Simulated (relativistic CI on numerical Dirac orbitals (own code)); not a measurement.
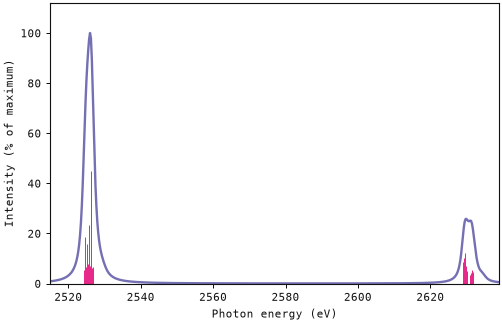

Computed core-level spectrum (absorption) of an ion of charge +3 in a field of Td symmetry with 10Dq = −9,350 cm⁻¹. Sticks are the strongest transitions, on a scale of their own. Multiplet model: relativistic Dirac–Coulomb–Breit theory, one configuration a step, Slater integrals scaled by 0.8, 300 K, Voigt broadening (Lorentzian 1.6 eV, Gaussian 0.5 eV full widths), computed with a radial Dirac CI code.

Question: Identify the element and the shell or line.

Answer: L₂,₃ X-ray absorption of Mo³⁺, initial configuration [Kr] 4d³. The main maxima lie at 2526.0 eV (100) and 2629.9 eV (26), heights in % of the largest; the centroid is at 2551.9 eV. The lower edge holds 0.75 of the intensity (branching ratio, edges parted at 2581 eV), and the core spin-orbit splitting of the orbitals is 109 eV. The ground state has S = 1.46.

Known limits: free-ion energies, so absolute edge positions are off by a few eV from solids.
